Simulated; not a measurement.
# Ca$_{3}$Fe: single-point calculation

System: Ca$_{3}$Fe (Pm-3m, 4 atoms in the cell).
Method: DFT, PBE, plane waves, PAW, spin-polarised.

The structure was made by swapping elements on the sites of another compound; it need not be a known phase. Figures and captions count atoms from 1; the log counts them from 0 in places.

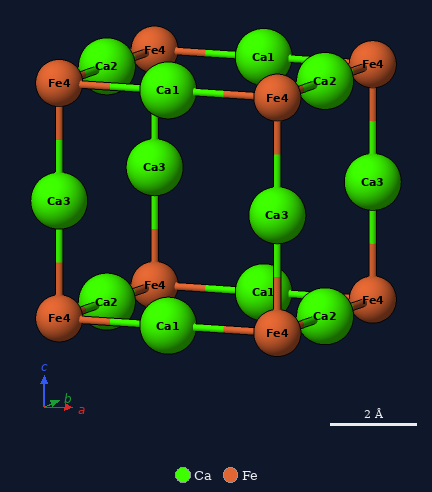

Figure 1. The structure (ball-and-stick view of the cell of the calculation, seen slightly off an axis; atoms are numbered from 1 in the order of the input). Near neighbours in the crystal (not all of them lie inside the picture): Ca has 2 Fe at 2.78 Å; Fe has 6 Ca at 2.78 Å.

Summary:

- outcome: converged
- space group (tolerance 0.01 Å): Pm-3m (221)
- electrons treated: 46
- free energy: −9928.8037 eV
- Fermi energy: 3.930 eV
- gap on the k-point mesh: none (metallic)
- net moment of the cell: 1.42 μB
- integrated absolute moment: 2.83 μB
- pressure: 0.03 GPa
- largest force (length of the vector): under 0.001 eV/Å
- hardware: 1 thread of Arm Neoverse V2, 24 GiB of memory available, shared host
- wall time: 30 s
- peak memory: 0.57 GiB

Remarks:

Settings chosen away from the usual ones: scf.n_extra_bands set to 4; scf.initial_density.chi_scale set to 0.1; scf.mixing.algorithm set to msr1; scf.mixing.beta set to 0.3; scf.mixing.ndim set to 16.

Input file:
```yaml
crystal:
  lattice:
    - [5.5698193442, 0.0, 0.0]
    - [0.0, 5.5698193442, 0.0]
    - [0.0, 0.0, 5.5698193442]
  atoms:
    - { symbol: Ca, position: [0.5, 0.0, 0.0] }
    - { symbol: Ca, position: [0.0, 0.5, 0.0] }
    - { symbol: Ca, position: [0.0, 0.0, 0.5] }
    - { symbol: Fe, position: [0.0, 0.0, 0.0], spin: 2.32 }
basis:
  ecutwfc: 420
kpoints:
  mp_grid: { grid: [8, 8, 8] }
hamiltonian:
  xc: pbe
scf:
  occupations: { method: gaussian, width: 0.1 }
  n_extra_bands: 4
  initial_density: { chi_scale: 0.1 }
  mixing: { algorithm: msr1, beta: 0.3, ndim: 16 }
output:
  forces: true
  eigenvalues: true
  stress: true
magnetization:
  spin_polarized: true
```

Launch command:
```bash
dft run input.yaml --threads 1 --pin off --max-ram 2560MiB --backend cpu --events-out ev --progress --plain --runs-dir out
```

Output:
```
Warning: the band count 27 (scf.n_extra_bands) hosts the net moment |M| = 2.3200 μB (N_el = 46) but caps the reachable moment at 2·n_bands − N_el = 8.0000 μB, below the 29 bands that the automatic rule leaves for it — a moment growing past the seed, or the majority channel's smearing tail, pins there with fewer empty majority states than that count leaves; raise or omit scf.n_extra_bands unless the cap is intended
scf.n_extra_bands = 4 over 23 filled bands (N_el = 46.0): the run solves 27 bands
Engine: dft, aarch64-unknown-linux-gnu
Pseudopotentials: kind: paw
Pseudopotential: Ca, paw, valence charge 10, recommended cutoff 420 eV (normal), Ca.paw
Pseudopotential: Fe, paw, valence charge 16, recommended cutoff 420 eV (normal), Fe.paw
Functional definition: PBE
  parameter kappa = 0.804
  parameter beta = 0.06672455060314922
  exchange = pbe_x(kappa = kappa, mu = beta*pi^2/3)
  correlation = pbe_c(beta = beta)
Crystal: 4 atoms, lattice volume = 172.792 Å³
Basis set: ecut = 420 eV, 3407 PW (Γ), exchange–correlation on 80×80×80 points (8 copies of the dense FFT grid, shifted against one another)
Bands: 27, of which v1, the nominal top of the filled ones, is band 23 counted from 1 (22 counted from 0)
Symmetry: 48 space group operations
Space group: Pm-3m (ITA 221), of the structure as read, at distance tolerance 5.6e-5 Å
Magnetic group: BNS 221.92 (UNI 1594), of the structure as read, at distance tolerance 5.6e-5 Å
k-points: 35 of 512
Non-local potential: Ca, projectors of the file, l = 0: 3, l = 1: 2, l = 2: 2
Non-local potential: Fe, projectors of the file, l = 0: 3, l = 1: 2, l = 2: 3, l = 3: 1
PAW form: soft (Blöchl's): semilocal exchange-correlation on the pseudo side does not see the compensation charge
PAW one-centre angular grid: Ca, 110 points (default); XC on 64 Gauss nodes
PAW one-centre angular grid: Fe, 590 points (default); XC on 64 Gauss nodes
Initial density: superposition of atomic densities (chi_scale 0.1, normalization cell, long waves kept (reshape's long-wave potential 0.00 eV rms))
Starting moments: Σ|m| = 2.32 μB on 1 of 4 sites
Initial wavefunctions: pseudopotential atomic-orbital guess
Functional: x = pbe(κ = 0.804, μ = 0.2195149727645171), c = pbe(β = 0.06672455060314922)
SCF iter   1: F=—  HF=-9928.840959 eV  |F-HF|=—  |Δ(HF+E_count)|=         —  Δρ=2.35e-2 (↑1.30e-2 ↓2.35e-2)  dr2=3.28e0  dr2_m=1.43e-1  M=2.152 μB ∫|m|=2.945 μB  β_m=0.30  ethr=3.10e-3  ⟨swp⟩=7.0  Hψ=8629  notcnv=0
Mixer restart at iter 1: flushing history
preconditioner: auto → Kerker (q_TF=auto, 2.188 Å⁻¹)  [metal: Δε(μ)=0.008 eV  Ē_g=2.192 eV  σ=0.100 eV  W_gap=0.04  n_scr=26 (ndim 16)  ℏωp=10.6 eV  f_vac=0.053  D(μ)=8.24/eV (n_scr^D=80)]
spin=Collinear: Kerker preconditioning applied to the charge; magnetization (m = ρ↑ − ρ↓) channel mixes plain (no charge-response kernel on spin).
SCF iter   2: F=—  HF=-9928.064171 eV  |F-HF|=—  |Δ(HF+E_count)|=   7.77e-1  Δρ=1.36e-2 (↑1.14e-2 ↓1.36e-2)  dr2=2.55e0  dr2_m=7.05e-2  M=1.975 μB ∫|m|=2.889 μB  β_m=0.44  ethr=3.10e-3  ⟨swp⟩=2.0  Hψ=3153  notcnv=0  defer=1
SCF iter   3: F=—  HF=-9928.600830 eV  |F-HF|=—  |Δ(HF+E_count)|=   5.37e-1  Δρ=1.21e-2 (↑6.53e-3 ↓1.21e-2)  dr2=1.63e0  dr2_m=5.09e-2  M=1.845 μB ∫|m|=2.760 μB  β_m=0.52  ethr=3.10e-3  ⟨swp⟩=2.5  Hψ=2569  notcnv=0  defer=1
SCF iter   4: F=—  HF=-9928.879780 eV  |F-HF|=—  |Δ(HF+E_count)|=   2.79e-1  Δρ=6.85e-3 (↑2.98e-3 ↓6.85e-3)  dr2=5.43e-1  dr2_m=1.95e-2  M=1.560 μB ∫|m|=2.626 μB  β_m=0.74  ethr=3.10e-3  ⟨swp⟩=2.3  Hψ=2994  notcnv=0  defer=1
SCF iter   5: F=—  HF=-9928.640881 eV  |F-HF|=—  |Δ(HF+E_count)|=   2.39e-1  Δρ=8.64e-3 (↑6.45e-3 ↓8.64e-3)  dr2=3.37e-1  dr2_m=8.36e-3  M=1.324 μB ∫|m|=2.588 μB  β_m=0.87  ethr=1.18e-3  ⟨swp⟩=3.1  Hψ=2942  notcnv=0  defer=1
SCF iter   6: F=—  HF=-9928.791502 eV  |F-HF|=—  |Δ(HF+E_count)|=   1.51e-1  Δρ=4.91e-3 (↑4.91e-3 ↓2.81e-3)  dr2=5.98e-2  dr2_m=9.52e-3  M=1.405 μB ∫|m|=2.728 μB  β_m=0.82  ethr=7.32e-4  ⟨swp⟩=2.6  Hψ=3293  notcnv=0
SCF iter   7: F=—  HF=-9928.802190 eV  |F-HF|=—  |Δ(HF+E_count)|=   1.07e-2  Δρ=2.46e-3 (↑2.46e-3 ↓1.76e-3)  dr2=5.02e-3  dr2_m=5.93e-3  M=1.408 μB ∫|m|=2.742 μB  β_m=0.91  ethr=1.30e-4  ⟨swp⟩=2.0  Hψ=2252  notcnv=0
SCF iter   8: F=—  HF=-9928.799506 eV  |F-HF|=—  |Δ(HF+E_count)|=   2.68e-3  Δρ=2.32e-3 (↑1.05e-3 ↓2.32e-3)  dr2=1.94e-2  dr2_m=8.18e-4  M=1.417 μB ∫|m|=2.783 μB  β_m=0.91  ethr=1.09e-5  ⟨swp⟩=2.5  Hψ=3710  notcnv=0
SCF iter   9: F=—  HF=-9928.802998 eV  |F-HF|=—  |Δ(HF+E_count)|=   3.49e-3  Δρ=7.49e-4 (↑2.87e-4 ↓7.49e-4)  dr2=1.32e-3  dr2_m=1.49e-4  M=1.430 μB ∫|m|=2.807 μB  β_m=0.96  ethr=1.09e-5  ⟨swp⟩=2.0  Hψ=2339  notcnv=0
SCF iter  10: F=—  HF=-9928.803591 eV  |F-HF|=—  |Δ(HF+E_count)|=   5.92e-4  Δρ=2.38e-4 (↑1.86e-4 ↓2.38e-4)  dr2=1.19e-4  dr2_m=3.05e-5  M=1.431 μB ∫|m|=2.818 μB  β_m=0.98  ethr=2.86e-6  ⟨swp⟩=2.0  Hψ=2558  notcnv=0
SCF iter  11: F=—  HF=-9928.803655 eV  |F-HF|=—  |Δ(HF+E_count)|=   6.42e-5  Δρ=8.91e-5 (↑5.79e-5 ↓8.91e-5)  dr2=3.72e-5  dr2_m=9.51e-7  M=1.427 μB ∫|m|=2.820 μB  β_m=0.99  ethr=2.58e-7  ⟨swp⟩=2.6  Hψ=3072  notcnv=0
SCF iter  12: F=—  HF=-9928.803664 eV  |F-HF|=—  |Δ(HF+E_count)|=   9.13e-6  Δρ=6.03e-5 (↑4.02e-5 ↓6.03e-5)  dr2=1.53e-5  dr2_m=4.96e-7  M=1.425 μB ∫|m|=2.821 μB  β_m=0.87  ethr=8.08e-8  ⟨swp⟩=2.0  Hψ=2120  notcnv=0
SCF iter  13: F=—  HF=-9928.803669 eV  |F-HF|=—  |Δ(HF+E_count)|=   4.54e-6  Δρ=1.16e-5 (↑5.16e-6 ↓1.16e-5)  dr2=9.86e-8  dr2_m=6.50e-8  M=1.425 μB ∫|m|=2.821 μB  β_m=0.93  ethr=3.34e-8  ⟨swp⟩=2.0  Hψ=2286  notcnv=0
SCF iter  14: F=—  HF=-9928.803669 eV  |F-HF|=—  |Δ(HF+E_count)|=   1.15e-7  Δρ=2.74e-6 (↑2.18e-6 ↓2.74e-6)  dr2=4.45e-8  dr2_m=1.31e-9  M=1.425 μB ∫|m|=2.821 μB  β_m=0.97  ethr=2.14e-10  ⟨swp⟩=2.2  Hψ=3543  notcnv=0
SCF iter  15: F=-9928.803669 eV  HF=-9928.803669 eV  |F-HF|=9.82e-11  |Δ(HF+E_count)|=   2.12e-8  Δρ=6.28e-7 (↑3.56e-7 ↓6.28e-7)  dr2=3.44e-10  dr2_m=3.62e-10  M=1.425 μB ∫|m|=2.821 μB  ethr=9.68e-11  ⟨swp⟩=2.2  Hψ=6086  notcnv=0
SCF 1 converged in 15 iterations: F = -9928.803669 eV  dr2 = 3.44e-10
  greatest PAW one-centre occupation: 1.002 electrons in one spin orbital (limit 2), on the Fe atom at site 3 (counted from 0), in its partial waves of l = 1
```

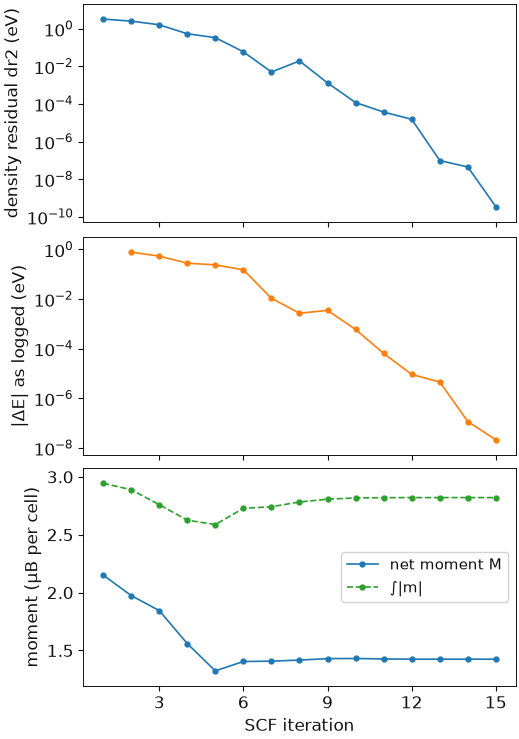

Figure 2. Convergence of the self-consistent field: density residual dr2, size of the energy change and magnetic moment against the SCF iteration. The residual comes down, with one marked jump up, by a factor of about 4, at step 8. The net moment goes from 2.2 to 1.4 μB per cell.

```
the search or the solves at the SCF's close seem to have found levels that the self-consistency loop had missed (the run counts 2). By its estimate they hold under 1e-12 electrons; where the run keeps them, the occupations were computed again with them
SCF converged after 15 iterations
Magnetization: 1.4250 μB (23.7125 up, 22.2875 down)
Absolute magnetization: 2.8258 μB (∫|ρ↑−ρ↓|, with the PAW one-centre terms)
Spin contamination: 0.4152 ħ² per cell (⟨S²⟩ above its minimum at these occupations)
Per-site moments (μB) at R_I (Å): [(-0.055783418966403056, 1.14877523974125), (-0.055783418966404374, 1.14877523974125), (-0.05578341896640399, 1.14877523974125), (2.069971079843777, 1.14877523974125)]
Free energy (F): -9928.803669 eV
Harris-Foulkes:  -9928.803669 eV  (|F-HF|=9.82e-11)
Internal energy: -9928.787265 eV  (E = F + TS)
E sigma→0 (E₀):  -9928.795467 eV
Entropy (-TS):   -0.016404 eV (-4.101 meV/atom)
Fermi energy:    3.929714 eV
--- Per-component energies (eV) ---
  E_band       = -976.970400
  E_kinetic    = 1182.653865
  E_local      = -7477.741841  (includes V_loc(G=0)·N_el)
  E_nonlocal   = 415.824818
  E_hartree    = 3031.433690
  E_xc         = -524.489026
  E_vxc        = -658.439725  (∫ρ·V_xc dr)
  E_paw        = -3946.422909  (= ΣΔE_a)
  E_vpaw       = -502.134048  (= ΣTr[D̂ρ^β])
  E_aug_tail   = 0.000814  (compensation charges beyond the density's cutoff)
  E_ewald      = -2610.046676
  E_smearing   = -0.016404  (= −TS)
  E_closure    = -0.000000  (closes the sum)
  Σ components = -9928.803669   (vs F -9928.803669, Δ=0.00e0)
--- Forces (eV/Å), atoms counted from 1 ---
  atom   1  Ca     0.00000000    -0.00000000    -0.00000000
  atom   2  Ca     0.00000000    -0.00000000    -0.00000000
  atom   3  Ca     0.00000000    -0.00000000    -0.00000000
  atom   4  Fe    -0.00000000     0.00000000     0.00000000
  max |Σ_I F_I| component: 3.60e-29 eV/Å
--- Stress (GPa, compression-positive) ---
        0.027852       0.000000       0.000000
       -0.000000       0.027852       0.000000
        0.000000       0.000000       0.027852
  P = ⅓ Tr σ = 0.0279 GPa (0.279 kbar)
--- Band table (eV; the first three rows and the last of 70) ---
  k-point 0 ↑: bands = ["-83.4481", "-49.5396", "-49.5396", "-49.5396", "-37.4598", "-37.4469", "-37.4469", "-18.5256", "-18.5256", "-18.5256", "-18.4963", "-18.4963", "-18.4963", "-18.3791", "-18.3791", "-18.3791", "0.0153", "1.6705", "1.6705", "2.2544", "2.2544", "2.2544", "3.4747", "4.9849", "4.9849", "5.3053", "5.3053"]
  k-point 1 ↑: bands = ["-83.4481", "-49.5396", "-49.5396", "-49.5396", "-37.4593", "-37.4473", "-37.4469", "-18.5241", "-18.5241", "-18.5238", "-18.4969", "-18.4969", "-18.4965", "-18.3827", "-18.3801", "-18.3801", "0.0905", "1.6726", "1.6990", "2.2570", "2.2707", "2.2707", "3.4572", "4.6000", "5.0606", "5.2708", "5.2708"]
  k-point 2 ↑: bands = ["-83.4481", "-49.5396", "-49.5396", "-49.5396", "-37.4580", "-37.4483", "-37.4469", "-18.5201", "-18.5201", "-18.5191", "-18.4986", "-18.4986", "-18.4968", "-18.3920", "-18.3825", "-18.3825", "0.2937", "1.6776", "1.7806", "2.2633", "2.3113", "2.3113", "3.2562", "4.2886", "5.1869", "5.1869", "5.2748"]
  k-point 34 ↓: bands = ["-81.1983", "-47.3339", "-47.3339", "-47.3339", "-37.4988", "-37.4988", "-37.4988", "-18.5947", "-18.5947", "-18.5947", "-18.5438", "-18.5185", "-18.5185", "-18.5185", "-18.4153", "-18.4153", "2.5641", "3.1414", "3.1414", "3.1414", "3.4987", "3.4987", "3.4987", "4.4719", "4.6895", "4.6895", "5.4751"]
```

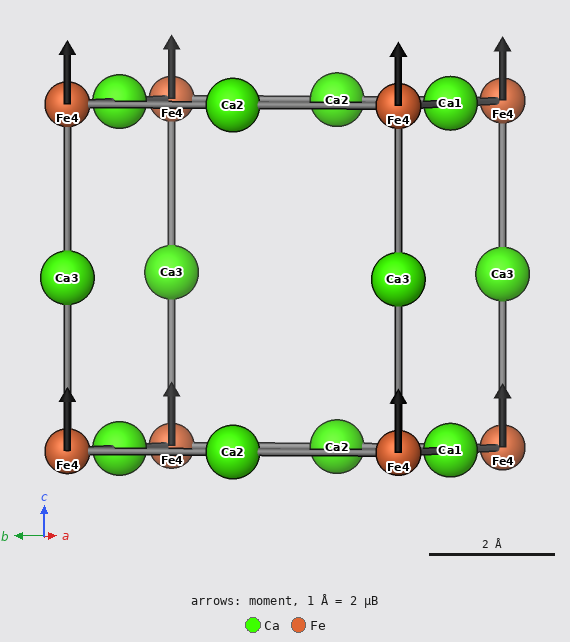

Figure 3. Magnetic moments of the sites as black arrows (ball-and-stick view of the cell of the calculation, seen at an oblique angle; atoms are numbered from 1 in the order of the input); small moments hardly show. The run is collinear, so the axis drawn is arbitrary. Site moments: Fe4 (2.07 μB); all 3 Ca atoms (−0.06 μB). They are counted near the atoms and needn't add up to the moment of the cell.

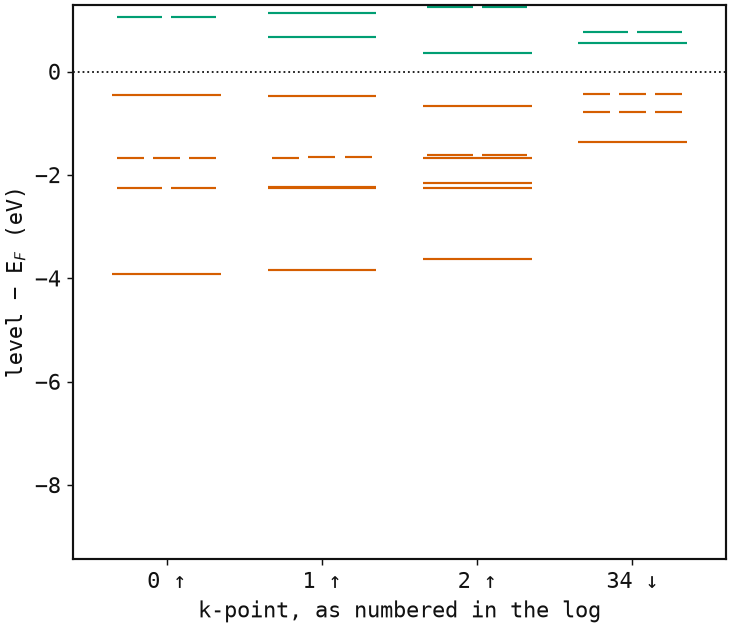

Figure 4. Kohn–Sham levels near the Fermi level (dotted) at the few k-points that the log prints; levels within 0.02 eV of each other stand side by side. The system is metallic on the full mesh.
